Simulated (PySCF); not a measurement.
# [AlH4]− (SMILES [H][Al-]([H])([H])[H]): NEVPT2(2,2)/STO-3G

What is the energy change on altering one bond length of [AlH4]− at NEVPT2(2,2)/STO-3G? Input form: a Python script.

Program for the calculation: PySCF 2.14.0.

12 further runs of the same task are left out: 1 that didn't finish, 11 set aside as unsound or not needed.

### 1 The molecule

The species is [AlH4]− (5 atoms), meant as a singlet with charge -1. SMILES: `[H][Al-]([H])([H])[H]`. The shape comes from GFN2-xTB, which is rough for such elements, and wasn't checked as a minimum.

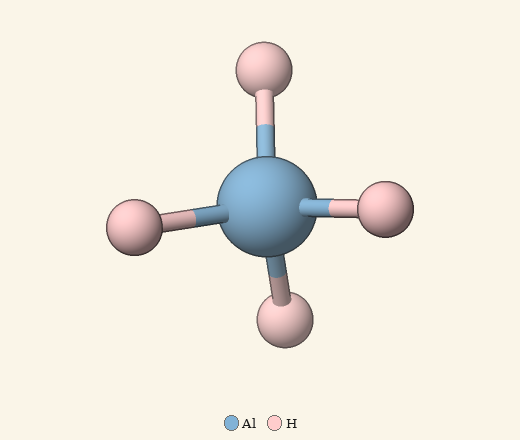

Viewed from a chosen angle; aluminium light blue, hydrogen pink.

### 2 The energy at NEVPT2(2,2)/STO-3G

job.py

```python
import numpy
from pyscf import gto, scf, mp, mcscf, mrpt

molecule = gto.M(
    atom='''
Al      -0.001450      -0.001080      -0.000010
H        0.012860      -0.019320       1.627070
H        1.530040       0.013000      -0.552880
H       -0.773910       1.334120      -0.520140
H       -0.767540      -1.326720      -0.554050
''',
    max_memory=1860,
    charge=-1,
    spin=0,
    basis='sto-3g',
    verbose=3,
)

hf = molecule.RHF()
hf.conv_tol = 1e-10
hf.kernel()
if not hf.converged:
    hf = hf.newton().run(hf.mo_coeff, hf.mo_occ)

pt = mp.MP2(scf.addons.convert_to_uhf(hf)).run()
noons, natorbs = mcscf.addons.make_natural_orbitals(pt)
print('natural occupations', numpy.round(noons[:40], 4))
cas = mcscf.CASSCF(hf, 2, 2)
cas.fix_spin_(ss=0.0)
cas.natorb = True
cas.kernel(natorbs)
e_pt2 = mrpt.NEVPT(cas).kernel()
e_tot = cas.e_tot + e_pt2
print('Final energy', e_tot)
```

Started as:

```bash
$ OMP_NUM_THREADS=1 python job.py
```

The log of the run:

```text
converged SCF energy = -241.147083913202
E(UMP2) = -241.195814939382  E_corr = -0.0487310261803575
E(SCS-UMP2) = -241.202841120064  E_corr = -0.0557572068621764
natural occupations [2.     1.9998 1.9994 1.9994 1.9994 1.9914 1.9885 1.9885 1.9885 0.0169
 0.0094 0.0094 0.0094]
CASSCF energy = -241.161262619091
CASCI E = -241.161262619091  E(CI) = -0.807710779697032  S^2 = 0.0000000
Sr    (-1)',   E = -0.00000000000037
Si    (+1)',   E = -0.00000000000127
Sijrs (0)  ,   E = -0.03084800033494
Sijr  (+1) ,   E = -0.00477830976821
Srsi  (-1) ,   E = -0.00098327751756
Srs   (-2) ,   E = -0.00011004739884
Sij   (+2) ,   E = -0.00059349096061
Sir   (0)' ,   E = -0.00120514782066
Nevpt2 Energy = -0.038518273802457
Final energy -241.1997808928936
```

It took 0.84 s on 1 thread of Arm Neoverse V2, shared host; peak memory 0.12 GiB.

### 3 The distorted shape

calc.py

```python
import numpy
from pyscf import gto, scf, mp, mcscf, mrpt

mol = gto.M(
    atom='''
Al    -2.317982    -0.023327     0.835786
H     -2.290940    -0.057795     3.910522
H      2.891357     0.024566    -1.044792
H     -3.777719     2.499836    -0.147117
H     -3.765682    -2.528423    -0.211198
''',
    basis='sto-3g',
    max_memory=1860,
    verbose=3,
    spin=0,
    charge=-1,
    unit='bohr',
)

hf = scf.RHF(mol)
hf.conv_tol = 1e-10
hf.kernel()
if not hf.converged:
    hf = hf.newton().run(hf.mo_coeff, hf.mo_occ)

pt = mp.MP2(scf.addons.convert_to_uhf(hf)).run()
noons, natorbs = mcscf.addons.make_natural_orbitals(pt)
print('natural occupations', numpy.round(noons[:40], 4))
cas = mcscf.CASSCF(hf, 2, 2)
cas.fix_spin_(ss=0.0)
cas.natorb = True
cas.kernel(natorbs)
e_pt2 = mrpt.NEVPT(cas).kernel()
energy = cas.e_tot + e_pt2
print('E = %.10f Eh' % energy)
```

Started as:

```bash
$ OMP_NUM_THREADS=1 python calc.py
```

The log of the run:

```text
converged SCF energy = -240.937238438298
E(UMP2) = -241.00074332622  E_corr = -0.063504887922037
E(SCS-UMP2) = -241.010094181002  E_corr = -0.0728557427033367
natural occupations [2.     1.9998 1.9995 1.9995 1.9993 1.9893 1.9857 1.9857 1.9433 0.0634
 0.0129 0.0108 0.0108]
CASSCF energy = -240.974532830779
CASCI E = -240.974532830779  E(CI) = -0.415194246082194  S^2 = 0.0000000
Sr    (-1)',   E = -0.00000000000157
Si    (+1)',   E = -0.00000000001124
Sijrs (0)  ,   E = -0.03026559297988
Sijr  (+1) ,   E = -0.00601406860843
Srsi  (-1) ,   E = -0.00125533687147
Srs   (-2) ,   E = -0.00000693857674
Sij   (+2) ,   E = -0.00067961217862
Sir   (0)' ,   E = -0.00214077729692
Nevpt2 Energy = -0.040362326524867
E = -241.0148951573 Eh
```

Wall time 0.66 s (1 thread of Arm Neoverse V2, shared host); peak memory 0.12 GiB.

### 4 Results

At NEVPT2(2,2)/STO-3G:

| quantity | value |
| --- | --- |
| first shape: total energy | -241.19978 Eh |
| first shape: HOMO energy (Hartree–Fock orbitals) | -1.38 eV |
| first shape: LUMO energy (Hartree–Fock orbitals) | 22.03 eV |
| first shape: HOMO–LUMO gap (to an unbound level, set by the basis) | 23.41 eV |
| distorted shape: total energy | -241.01490 Eh |
| distorted shape: HOMO energy (Hartree–Fock orbitals) | 3.55 eV |
| distorted shape: LUMO energy (Hartree–Fock orbitals) | 13.00 eV |
| distorted shape: HOMO–LUMO gap (to an unbound level, set by the basis) | 9.45 eV |
| energy change with the Al1–H3 bond stretched from 1.628 to 2.931 Å | 5.031 eV |

In words: With the Al1–H3 bond stretched from 1.628 to 2.931 Å the energy rises by 5.03 eV (116 kcal/mol). The first shape isn't relaxed at this level, so the change isn't measured from a minimum. The minimal basis adds a large error of its own. Mulliken charges (first shape) of the mean-field density run from -0.42 on H3 to +0.68 on Al1; they depend strongly on the basis. The HOMO (distorted shape) lies at positive energy, 3.55 eV: the electron is unbound at this level or held by a compact basis; values depend on the basis.
